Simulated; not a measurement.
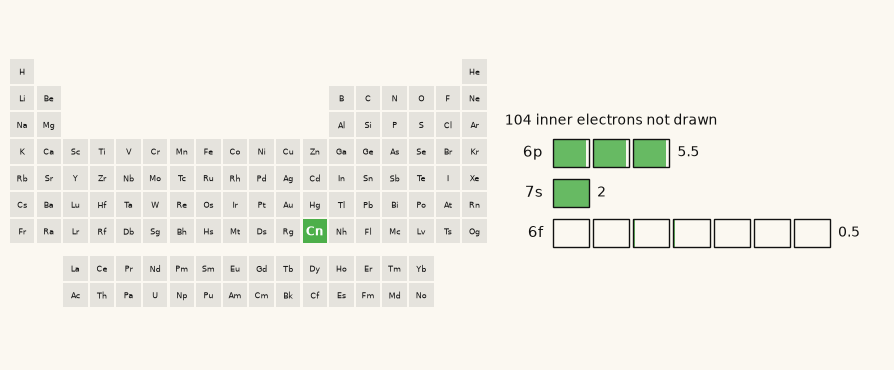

Left, the place of copernicium in the periodic table; right, the outer shells as the input fills them: a box for each of the 2l + 1 orbitals, shaded by the share of the shell that is filled, with the electron count at the right.

## Atomic calculation for Cn

Cn, configuration [Hg] 5f14 6p5.5 6d10 7s2 6f0.5. Level asked for: scalar-relativistic Kohn-Sham, exchange-only PBE, spin-polarised, spherical densities, finite nucleus (a radial solver).

The input:
```
Z 112
configuration [Hg] 5f14 6p5.5 6d10 7s2 6f0.5
relativity scalar-relativistic
functional pbe,
spin polarised
nucleus finite rms 6.0716 fm
c 137.035999084
```

Energies in input and log are in hartree, lengths in bohr (the nuclear radius in fm).

Launched within a batch (the task file carries these settings):
```bash
python <driver script> task.json out
```

Output:
```
1s      1   1.0000       -7061.53804249
2s      1   1.0000       -1437.45512519
2p      1   3.0000       -1080.19880324
3s      1   1.0000        -385.11577176
3p      1   3.0000        -289.81028626
3d      1   5.0000        -231.88132171
4s      1   1.0000        -109.87127898
4p      1   3.0000         -79.03697942
4d      1   5.0000         -57.00043053
4f      1   7.0000         -36.53821055
5s      1   1.0000         -28.44190891
5p      1   3.0000         -18.18674278
5d      1   5.0000         -10.17357199
5f      1   7.0000          -2.84939082
6s      1   1.0000          -5.16761605
6p      1   3.0000          -2.41939652
6d      1   5.0000          -0.43983075
7s      1   1.0000          -0.45342161
6f      1   0.5000          -0.00866148
1s      2   1.0000       -7061.53642711
2s      2   1.0000       -1437.45410556
2p      2   3.0000       -1080.19744233
3s      2   1.0000        -385.11475836
3p      2   3.0000        -289.80927560
3d      2   5.0000        -231.88030050
4s      2   1.0000        -109.86974063
4p      2   3.0000         -79.03542196
4d      2   5.0000         -56.99875924
4f      2   7.0000         -36.53662814
5s      2   1.0000         -28.43865514
5p      2   3.0000         -18.18384317
5d      2   5.0000         -10.16982936
5f      2   7.0000          -2.84242234
6s      2   1.0000          -5.15286909
6p      2   2.5000          -2.40261250
6d      2   5.0000          -0.42994169
7s      2   1.0000          -0.45167149
6f      2   0.0000          -0.03458073
Etot -46900.56340266704
Ekin 62069.18760408037
Encl -124985.32776770566
Eh 16690.573869847154
Exc -674.9971088889015
err 0.0003619427528097809
it 127
```

Outcome:

| quantity | value |
| --- | --- |
| outcome | not converged |
| total energy | −46900.5634 hartree |
| kinetic energy | 62069.1876 hartree |
| electron–nucleus energy | −124985.3278 hartree |
| Hartree energy | 16690.5739 hartree |
| exchange–correlation energy | −674.997109 hartree |
| SCF iterations | 127 |
| hardware | 1 CPU thread, shared host |
| wall time | 3.4 s |

What went wrong:

The run did not meet its convergence test in 127 iterations, so its last values are not results.
